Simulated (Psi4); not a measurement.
**BNH2F2 (SMILES NB(F)F): wB97M-V/6-31G(d) (spherical functions, sweep point 7)**

What is the vertical singlet–triplet gap of BNH2F2 at wB97M-V/6-31G* (spherical functions, sweep point 7)? 

Program for the calculation: Psi4 1.11.

4 further runs of the same task are left out: 4 set aside as unsound or not needed.

### 1 The system as given

BNH2F2: 6 atoms, total charge 0, spin state singlet. SMILES: `NB(F)F`. Geometry: relaxed at PBE0-D4/def2-TZVP.

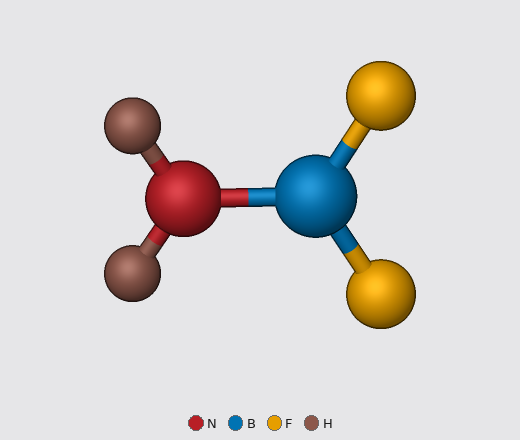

The structure, seen from a chosen angle (nitrogen red, boron blue, fluorine amber, hydrogen brown).

### 2 The energy at wB97M-V/6-31G(d) (spherical functions, sweep point 7)

The input, bf2h2n.in:

```
memory 1600 mb

molecule {
  N     -0.39816529     1.29937568    -0.29630906
  B      0.36906351    -1.16161465     0.22903481
  F     -1.26120322    -2.88391104     1.05881355
  F      2.75843322    -1.87423037    -0.08069131
  H      0.80313360     2.62577445    -0.92350916
  H     -2.19170436     1.87347448    -0.07445521
  units au
  symmetry c1
}

set {
  basis 6-31G*
  puream true
  scf_type pk
  dft_radial_points 99
  dft_spherical_points 590
  d_convergence 1e-10
  e_convergence 1e-10
}

E, wfn = energy("wb97m-v", return_wfn=True)
```

On the command line:

```sh
$ psi4 -i bf2h2n.in -o bf2h2n.out -n 1
```

bf2h2n.out:

```text
Psi4 1.11 release

   => Loading Basis Set <=

    Name: 6-31G*
    Role: ORBITAL
    Keyword: BASIS

         ---------------------------------------------------------
                                   SCF
                              RKS Reference
                        1 Threads,   1525 MiB Core
         ---------------------------------------------------------

  ==> Geometry <==

    Molecular point group: c1
    Full point group: C1

    Geometry (in Bohr), charge = 0, multiplicity = 1:

       Center              X                  Y                   Z               Mass
    ------------   -----------------  -----------------  -----------------  -----------------
         N           -0.790832758624     2.536686759176    -0.541588628423    14.003074004430
         B           -0.023603958624     0.075696429176    -0.016244758423    11.009305360000
         F           -1.653870688624    -1.646599960824     0.813533981577    18.998403162730
         F            2.365765751376    -0.636919290824    -0.325970878423    18.998403162730
         H            0.410466131376     3.863085529176    -1.168788728423     1.007825032230
         H           -2.584371828624     3.110785559176    -0.319734778423     1.007825032230

  Running in c1 symmetry.

  Rotational constants: A =      0.33320  B =      0.32080  C =      0.16344 [cm^-1]
  Rotational constants: A =   9989.17731  B =   9617.33186  C =   4899.86425 [MHz]
  Nuclear repulsion =  112.807430897281947

  Charge       = 0
  Multiplicity = 1
  Electrons    = 32
  Nalpha       = 16
  Nbeta        = 16

  ==> Algorithm <==

  SCF Algorithm Type is PK.
  DIIS enabled.
  MOM disabled.
  Fractional occupation disabled.
  Guess Type is SAD.
  Energy threshold   = 1.00e-10
  Density threshold  = 1.00e-10
  Integral threshold = 1.00e-12

  ==> Primary Basis <==

  Basis Set: 6-31G*
    Blend: 6-31G*
    Number of shells: 28
    Number of basis functions: 60
    Number of Cartesian functions: 64
    Spherical Harmonics?: true
    Max angular momentum: 2

  ==> DFT Potential <==

   => LibXC <=

    Version 7.1.2

   => Composite Functional: WB97M-V <=

    wB97M-V Hyb-GGA Exchange-Correlation Functional

    Deriv               =              1
    GGA                 =           TRUE
    Meta                =           TRUE

    Exchange Hybrid     =           TRUE
    MP2 Hybrid          =          FALSE

   => Exchange-Correlation Functionals <=

    1.0000   wB97M-V exchange-correlation functional

   => Exact (HF) Exchange <=

    0.8500            HF,LR [omega = 0.3000]
    0.1500               HF

   => LibXC Density Thresholds  <==

    XC_HYB_MGGA_XC_WB97M_V:  1.00E-13

   => VV10 Non-Local Parameters <=

    VV10 B              =     6.0000E+00
    VV10 C              =     1.0000E-02

   => Molecular Quadrature <=

    Radial Scheme          =       TREUTLER
    Pruning Scheme         =           NONE
    Nuclear Scheme         =       TREUTLER

    Blocking Scheme        =         OCTREE
    BS radius alpha        =              1
    Pruning alpha          =              1
    Radial Points          =             99
    Spherical Points       =            590
    Total Points           =         333468
    Total Blocks           =           2449
    Max Points             =            256
    Max Functions          =             59
    Weights Tolerance      =       1.00E-15

  ==> Integral Setup <==

  Using in-core PK algorithm.
   Calculation information:
      Number of atoms:                   6
      Number of AO shells:              28
      Number of primitives:             68
      Number of atomic orbitals:        64
      Number of basis functions:        60

      Integral cutoff                 1.00e-12
      Number of threads:                 1

  Performing in-core PK
  Using 5026095 doubles for integral storage.
  We computed 80181 shell quartets total.
  Whereas there are 82621 unique shell quartets.

  Computing range-separated integrals for PK
  We computed 80181 wK shell quartets total.
  Whereas there are 82621 wK unique shell quartets.

  ==> DiskJK: Disk-Based J/K Matrices <==

    J tasked:                  Yes
    K tasked:                  Yes
    wK tasked:                 Yes
    Omega:               3.000E-01
    Memory [MiB]:               98
    Schwarz Cutoff:          1E-12

  Cached 50.0% of DFT collocation blocks in 0.616 [GiB].

  Minimum eigenvalue in the overlap matrix is 1.3668301432E-02.
  Reciprocal condition number of the overlap matrix is 3.1684714758E-03.
    Using symmetric orthogonalization.

  ==> Pre-Iterations <==

  SCF Guess: Superposition of Atomic Densities via on-the-fly atomic UHF (no occupation information).

   -------------------------
    Irrep   Nso     Nmo
   -------------------------
     A         60      60
   -------------------------
    Total      60      60
   -------------------------

  ==> Iterations <==

                        Total Energy        Delta E     RMS |[F,P]|

   @RKS iter SAD:  -279.83659014374666   -2.79837e+02   0.00000e+00
   @RKS iter   1:  -280.41938222830777   -5.82792e-01   1.03699e-02 ADIIS/DIIS
   @RKS iter   2:  -280.46320768679635   -4.38255e-02   9.06202e-03 ADIIS/DIIS
   @RKS iter   3:  -280.56969018678137   -1.06482e-01   3.54879e-04 ADIIS/DIIS
   @RKS iter   4:  -280.56994520040945   -2.55014e-04   1.12023e-04 ADIIS/DIIS
   @RKS iter   5:  -280.56996795326489   -2.27529e-05   3.47423e-05 DIIS
   @RKS iter   6:  -280.56996946696893   -1.51370e-06   1.32323e-05 DIIS
   @RKS iter   7:  -280.56996972356433   -2.56595e-07   2.25541e-06 DIIS
   @RKS iter   8:  -280.56996973550065   -1.19363e-08   3.44815e-07 DIIS
   @RKS iter   9:  -280.56996973624945   -7.48798e-10   5.87594e-08 DIIS
   @RKS iter  10:  -280.56996973626565   -1.62004e-11   6.44940e-09 DIIS
   @RKS iter  11:  -280.56996973626553    1.13687e-13   1.24754e-09 DIIS
   @RKS iter  12:  -280.56996973626565   -1.13687e-13   6.70736e-10 DIIS
   @RKS iter  13:  -280.56996973626588   -2.27374e-13   2.02847e-10 DIIS
   @RKS iter  14:  -280.56996973626514    7.38964e-13   3.68820e-11 DIIS
  Energy and wave function converged.

  ==> Post-Iterations <==

   Electrons on quadrature grid:
      Ntotal   =   31.9999994860 ; deviation = -5.140e-07

    Orbital Energies [Eh]
    ---------------------

    Doubly Occupied:

       1A    -24.901034     2A    -24.901021     3A    -14.511647
       4A     -6.983844     5A     -1.337812     6A     -1.309872
       7A     -0.996849     8A     -0.670687     9A     -0.643998
      10A     -0.618558    11A     -0.582734    12A     -0.574545
      13A     -0.512951    14A     -0.507472    15A     -0.495878
      16A     -0.388530

    Virtual:

      17A      0.163626    18A      0.181932    19A      0.221861
      20A      0.262176    21A      0.328434    22A      0.411564
      23A      0.492970    24A      0.640030    25A      0.653706
      26A      0.668657    27A      0.814255    28A      0.849354
      29A      0.982532    30A      0.992171    31A      1.069394
      32A      1.255852    33A      1.262247    34A      1.278718
      35A      1.310366    36A      1.421319    37A      1.425976
      38A      1.469224    39A      1.503655    40A      1.561772
      41A      1.633595    42A      1.757256    43A      1.770715
      44A      1.838883    45A      1.927452    46A      1.962254
      47A      2.023895    48A      2.058928    49A      2.066409
      50A      2.101080    51A      2.175789    52A      2.293122
      53A      2.317177    54A      2.523493    55A      2.571369
      56A      2.604362    57A      2.921858    58A      3.049706
      59A      3.189878    60A      3.408600

    Final Occupation by Irrep:
              A
    DOCC [    16 ]
    NA   [    16 ]
    NB   [    16 ]

  @RKS Final Energy:  -280.56996973626514

   => Energetics <=

    Nuclear Repulsion Energy =            112.8074308972819466
    One-Electron Energy =                -612.0106784724248428
    Two-Electron Energy =                 242.2824668780794752
    DFT Exchange-Correlation Energy =     -23.7814305141124258
    Empirical Dispersion Energy =           0.0000000000000000
    VV10 Nonlocal Energy =                  0.1322414749106559
    Total Energy =                       -280.5699697362651364

Computation Completed

Properties will be evaluated at   0.000000,   0.000000,   0.000000 [a0]

Properties computed using the SCF density matrix

 Multipole Moments:

 ------------------------------------------------------------------------------------
     Multipole            Electronic (a.u.)      Nuclear  (a.u.)        Total (a.u.)
 ------------------------------------------------------------------------------------

 L = 1.  Multiply by 2.5417464519 to convert [e a0] to [Debye]
 Dipole X            :          1.1204309           -1.4206992           -0.3002683
 Dipole Y            :         -3.5941938            4.5574873            0.9632935
 Dipole Z            :          0.7672151           -0.9727998           -0.2055846
 Magnitude           :                                                    1.0297380

 ------------------------------------------------------------------------------------

	total time  =        145 seconds =       2.42 minutes

    Psi4 run time: 0:02:25.46
```

Wall time 2.5 min (1 thread of Intel Xeon Platinum 8259CL at 2.50GHz (Skylake/Cascade Lake), shared host); peak memory 0.91 GiB.

[end of part 1 of 2]
